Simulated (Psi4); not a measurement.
# CH7BGe (SMILES C[BH][GeH3]): HF/3-21G

What is the vertical ionisation energy of CH7BGe at HF/3-21G? 

The calculation is run with Psi4 1.11.

### Step 1. Starting point

CH7BGe has 10 atoms, charge 0, and is taken as a singlet. As SMILES, `C[BH][GeH3]`. The coordinates come from a PBE0-D4/def2-TZVP relaxation.

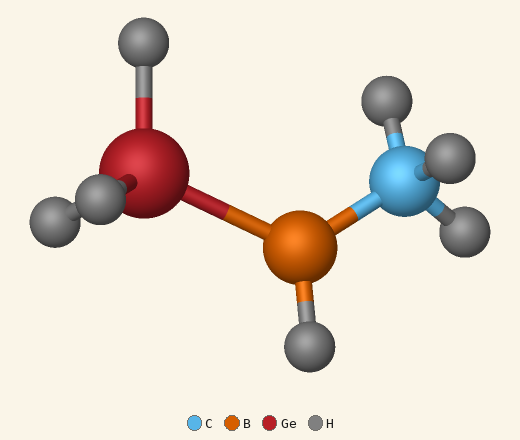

The structure, seen from a chosen angle (carbon blue, boron orange, germanium red, hydrogen grey).

### Step 2. Energy and forces at HF/3-21G

job.json reads:

```json
{
 "schema_name": "qcschema_input",
 "schema_version": 1,
 "molecule": {
  "schema_name": "qcschema_molecule",
  "schema_version": 2,
  "symbols": ["C", "B", "Ge", "H", "H", "H", "H", "H", "H", "H"],
  "geometry": [-2.28902525, 1.60248775, -1.09547423, -0.02626719, -0.23243631, -1.36003589, 2.10005264, -1.48267912, 1.66598255, -3.72767375, 1.41446, -2.56435835, -1.41219233, 3.47199381, -1.4165387, -3.16925968, 1.69829687, 0.76685086, 0.61605072, -0.91028107, -3.42607346, 1.73552447, -4.36035406, 1.9809999, 1.37798829, -0.2435857, 4.2027509, 4.95202731, -1.0550341, 1.25118767],
  "molecular_charge": 0,
  "molecular_multiplicity": 1,
  "fix_symmetry": "c1"
 },
 "driver": "gradient",
 "model": {
  "method": "hf",
  "basis": "3-21G"
 },
 "keywords": {
  "puream": true,
  "e_convergence": 1e-09,
  "d_convergence": 1e-08,
  "scf_type": "pk",
  "scf_properties": ["MAYER_INDICES", "LOWDIN_CHARGES", "QUADRUPOLE"]
 }
}
```

On the command line:

```
$ psi4 --qcschema job.json -n 1 --memory 1600MB
```

stdout:

```text
[...]
  Running in c1 symmetry.
[...]
  Nuclear repulsion =  160.491316113330925
[...]
  Multiplicity = 1
[...]
  Nalpha       = 25
  Nbeta        = 25
[...]
    Number of basis functions: 54
[...]
   @RHF iter   1: -2131.01729538718928   -4.15725e+00   1.58873e-02 DIIS/ADIIS
[...]
   @RHF iter  11: -2131.56171150780119   -1.36424e-11   6.29900e-09 DIIS
[...]
    Orbital Energies [Eh]
    ---------------------
    Doubly Occupied:
       1A   -402.667377     2A    -51.895995     3A    -45.907344
       4A    -45.907262     5A    -45.907125     6A    -11.150380
       7A     -7.574662     8A     -7.121543     9A     -5.075733
      10A     -5.075529    11A     -5.074499    12A     -1.523930
      13A     -1.523888    14A     -1.521689    15A     -1.521559
      16A     -1.521499    17A     -0.964962    18A     -0.735852
      19A     -0.636069    20A     -0.570979    21A     -0.552397
      22A     -0.491870    23A     -0.455458    24A     -0.445848
      25A     -0.389114
[...]
  @RHF Final Energy: -2131.56171150780119
   => Energetics <=
    Nuclear Repulsion Energy =            160.4913161133309245
    One-Electron Energy =               -3291.6809277845886754
    Two-Electron Energy =                 999.6279001634566157
    Total Energy =                      -2131.5617115078011921
[...]
 Multipole Moments:
 ------------------------------------------------------------------------------------
     Multipole            Electronic (a.u.)      Nuclear  (a.u.)        Total (a.u.)
 ------------------------------------------------------------------------------------
 L = 1.  Multiply by 2.5417464519 to convert [e a0] to [Debye]
 Dipole X            :          7.4568957           -7.7694069           -0.3125111
 Dipole Y            :         -5.3974505            5.6994566            0.3020061
 Dipole Z            :          5.0867504           -5.3471853           -0.2604349
 Magnitude           :                                                    0.5066530
 L = 2.  Multiply by 1.3450342976 to convert [e a0^2] to [Debye ang]
 Quadrupole XX       :       -197.8809811          171.8302459          -26.0507351
 Quadrupole XY       :        110.2031252         -109.8804753            0.3226499
[...]
  -Total Gradient:
     Atom            X                  Y                   Z
    ------   -----------------  -----------------  -----------------
       1        0.008128105532    -0.011976379635     0.000896297794
       2       -0.005167769640     0.006788748511     0.007034217765
       3       -0.005085005084     0.005172071960    -0.004548628646
       4       -0.002273086203     0.000369377076    -0.004716588368
       5        0.003342628507     0.001227992414    -0.000978756993
       6       -0.001305377147     0.001245558388     0.005117827937
       7        0.001048990669    -0.000865701886    -0.003535329572
       8        0.000933157071     0.001000432399     0.000142131538
       9        0.001136434577    -0.001640987948     0.000031402195
      10       -0.000758078235    -0.001321111353     0.000557426345
[...]
```

It took 3.3 s on 1 thread of Intel Xeon 6975P-C (Granite Rapids), shared host; peak memory 0.21 GiB.

### Step 3. The doublet cation: the energy at UHF/3-21G

calc.py reads:

```python
import psi4

psi4.set_memory(1600000000)
psi4.set_num_threads(1)
psi4.core.set_output_file('run.log', False)

geom = psi4.geometry("""
1 2
C     -1.211300     0.848000    -0.579700
B     -0.013900    -0.123000    -0.719700
Ge     1.111300    -0.784600     0.881600
H     -1.972600     0.748500    -1.357000
H     -0.747300     1.837300    -0.749600
H     -1.677100     0.898700     0.405800
H      0.326000    -0.481700    -1.813000
H      0.918400    -2.307400     1.048300
H      0.729200    -0.128900     2.224000
H      2.620500    -0.558300     0.662100
symmetry c1
""")

psi4.set_options(dict(reference='uhf', puream=True, e_convergence=1e-09, d_convergence=1e-08, scf_type='pk', maxiter=100))

E, wfn = psi4.energy('scf/3-21G', molecule=geom, return_wfn=True)
psi4.oeprop(wfn, 'MULLIKEN_CHARGES', 'LOWDIN_CHARGES', 'WIBERG_LOWDIN_INDICES', title='SCF')
print('E =', round(E, 9))
```

On the command line:

```
$ python calc.py
```

run.log:

```text
[...]
  Running in c1 symmetry.
[...]
  Nuclear repulsion =  160.491315919786956
[...]
  Multiplicity = 2
[...]
  Nalpha       = 25
  Nbeta        = 24
[...]
    Number of basis functions: 54
[...]
   @UHF iter   1: -2130.63229681082476   -3.77225e+00   1.57342e-02 ADIIS/DIIS
[...]
   @UHF iter  19: -2131.20947873080013   -2.27374e-12   8.27376e-09 DIIS
[...]
   @S^2 Observed:                7.551243898E-01
[...]
    Orbital Energies [Eh]
    ---------------------
    Alpha Occupied:
       1A   -402.931972     2A    -52.160451     3A    -46.173580
       4A    -46.170978     5A    -46.170908     6A    -11.365970
       7A     -7.868062     8A     -7.387465     9A     -5.347399
      10A     -5.337779    11A     -5.337521    12A     -1.793630
      13A     -1.790022    14A     -1.790003    15A     -1.782285
      16A     -1.782277    17A     -1.189380    18A     -1.011113
      19A     -0.886921    20A     -0.799308    21A     -0.760213
      22A     -0.732054    23A     -0.684875    24A     -0.677701
      25A     -0.673806
    Alpha Virtual:
[...]
  @UHF Final Energy: -2131.20947873080013
   => Energetics <=
    Nuclear Repulsion Energy =            160.4913159197869561
    One-Electron Energy =               -3279.1209694858125658
    Two-Electron Energy =                 987.4201748352256800
    Total Energy =                      -2131.2094787308001287
  UHF NO Occupations:
  HONO-2 :   23  A 1.9993069
  HONO-1 :   24  A 1.9988110
[...]
 Multipole Moments:
 ------------------------------------------------------------------------------------
     Multipole            Electronic (a.u.)      Nuclear  (a.u.)        Total (a.u.)
 ------------------------------------------------------------------------------------
 L = 1.  Multiply by 2.5417464519 to convert [e a0] to [Debye]
 Dipole X            :          7.0482246           -7.7694069           -0.7211823
 Dipole Y            :         -5.1663826            5.6994566            0.5330741
 Dipole Z            :          4.3786668           -5.3471853           -0.9685184
 Magnitude           :                                                    1.3199620
[...]
  Mulliken Charges: (a.u.)
   Center  Symbol    Alpha    Beta     Spin     Total
       1     C     3.50420  3.49730  0.00690 -1.00149
       2     B     2.67336  2.14541  0.52795  0.18124
       3    GE    15.63576 15.44118  0.19458  0.92307
       4     H     0.35805  0.31590  0.04215  0.32605
       5     H     0.35005  0.35236 -0.00231  0.29759
       6     H     0.35779  0.34628  0.01151  0.29593
       7     H     0.47463  0.37891  0.09573  0.14646
       8     H     0.54755  0.50049  0.04706 -0.04803
       9     H     0.55185  0.51456  0.03729 -0.06641
      10     H     0.54677  0.50761  0.03917 -0.05438
[...]
```

The script printed:

```text
E = -2131.209478731
```

It took 3 s on 1 thread of Intel Xeon 6975P-C (Granite Rapids), shared host; peak memory 0.21 GiB.

### Step 4. Summary of results

Level: HF/3-21G.

| quantity | value |
| --- | --- |
| singlet CH7BGe: total energy | -2131.56171 Eh |
| singlet CH7BGe: dipole moment | 1.29 D |
| singlet CH7BGe: HOMO energy | -10.59 eV |
| singlet CH7BGe: LUMO energy | 2.02 eV |
| singlet CH7BGe: HOMO–LUMO gap | 12.61 eV |
| singlet CH7BGe: largest force on an atom | 0.746 eV/Å |
| doublet cation: total energy | -2131.20948 Eh |
| doublet cation: HOMO energy (highest over α and β) | -17.91 eV |
| doublet cation: LUMO energy (lowest over α and β) | -8.59 eV |
| doublet cation: ⟨S²⟩ | 0.755 |
| vertical ionisation energy (to the doublet cation) | 9.585 eV |

In words: The vertical ionisation energy comes to 9.58 eV (925 kJ/mol). The largest force (singlet CH7BGe) is 0.75 eV/Å: the shape isn't a stationary point for this species at this level. The negative HOMO energy of the first species, 10.59 eV, lies 1.00 eV above that difference. Mulliken charges (doublet cation) run from -1.00 on C1 to +0.92 on Ge3.
